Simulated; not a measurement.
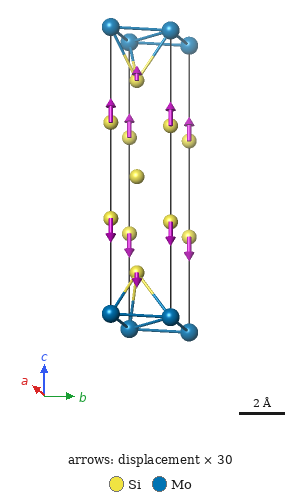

A relaxation of crystalline Si$_{5}$Mo (a generated structure, set up in P-6m2) (coarse preliminary run). The starting structure is drawn; purple arrows show the displacements (the part carried along by the change of the cell is left out), magnified 30 times.

Style: ball-and-stick. Shown: the cell of the calculation, from a free direction.

All numbers below come from an electronic-structure code, DFT PBE, scalar-relativistic, plane waves, PAW.

Input file:
```yaml
crystal:
  lattice:
    - [2.75471027, 0.0, 0.0]
    - [-1.37735513, 2.38564907, 0.0]
    - [0.0, 0.0, 13.38993254]
  atoms:
    - { symbol: Si, position: [0.66666667, 0.33333333, 0.83533365] }
    - { symbol: Si, position: [0.0, 0.0, 0.66764224] }
    - { symbol: Si, position: [0.66666667, 0.33333333, 0.5] }
    - { symbol: Si, position: [0.0, 0.0, 0.33235776] }
    - { symbol: Si, position: [0.66666667, 0.33333333, 0.16466635] }
    - { symbol: Mo, position: [0.0, 0.0, 0.0] }
basis:
  ecutwfc: 420
kpoints:
  mp_grid: { grid: [6, 6, 2] }
hamiltonian:
  xc: pbe
scf:
  occupations: { method: gaussian, width: 0.1 }
  lower_state_search: "off"
output:
  forces: true
  stress: true
  eigenvalues: true
relax:
  adjacent_minimum: "off"
  f_tol: 0.04
  max_steps: 70
  cell: { stress_tol: 0.4 }
```

Run as
```bash
dft run input.yaml --threads 1 --pin off --max-ram 2560MiB --backend cpu --events-out ev --progress --plain --runs-dir out
```

### Describe the change and its energy.

The largest moves relative to the cell, 0.038 Å, are those of Si2 and Si4. Si4 goes along −c. Mo stays in place. Cell: a = b 2.755 → 2.949 Å (+7.1 %), c 13.390 → 11.868 Å (−11.4 %). Volume +1.6 %. Near-neighbour distances that change, for instance: Mo6–Mo6 2.755 → 2.949 Å, Si1–Mo6 2.719 → 2.574 Å. Among the angles between lasting bonds that change: Mo6–Si1–Mo6 60.9° → 69.9°. The space group stays P-6m2 (No. 187). Over 7 accepted moves (9 points after the start) the energy falls by 116 meV per atom. Largest force component: 0.57 eV/Å at the start, 0.022 eV/Å at the end. The pressure goes from −0.42 to 0.08 GPa. The line search rejected the trial step at point 5 of the run, counted from 0. At 1 point the geometry stayed and the basis and grid were re-selected for the new cell (energy shift of 0.6 meV per atom at most each time). Cost: 31 s on 1 thread of Intel(R) Xeon(R) Processor @ 2.70GHz, with other jobs on the host, peak memory 0.36 GiB.

Limits of the set-up: the k-point mesh may be coarse for a cell with partly filled bands.
